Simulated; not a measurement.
```xyz
8
charge -1, multiplicity 1
C    -0.8448    0.8007   -1.2225
Al   -0.0343    0.3905    0.3719
N     0.8453   -1.1579    0.7891
H    -0.8935    0.1590   -2.1053
H    -1.3554    1.7532   -1.3830
H     0.0375    1.3420    1.6927
H     1.2736   -1.3405    1.6818
H     0.9716   -1.9469    0.1755
```

What structure does this define?

Formula CH5AlN(-). This geometry has Cs symmetry. All atoms lie on one plane. Coordination: 1 C trigonal planar; 1 Al trigonal planar; 1 N trigonal planar.

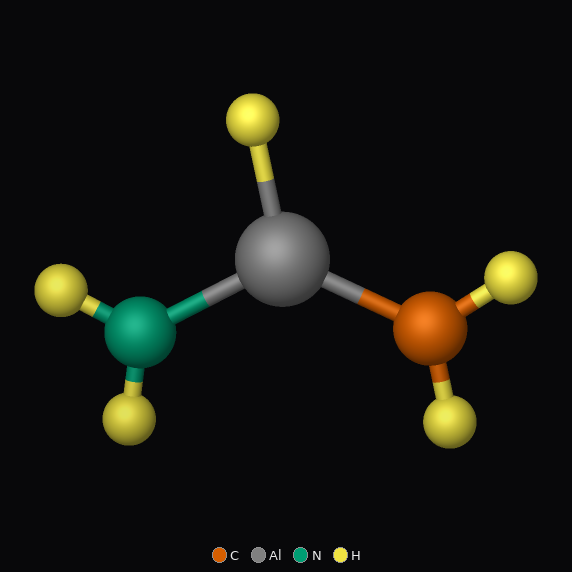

(Drawn from a calculation with the program.)

The r2SCAN-D4/def2-TZVPPD run behind this (8 atoms in its input) took 4.1 s of wall time on 2 threads of Arm Neoverse V2. The host was shared, and the program was a development build.
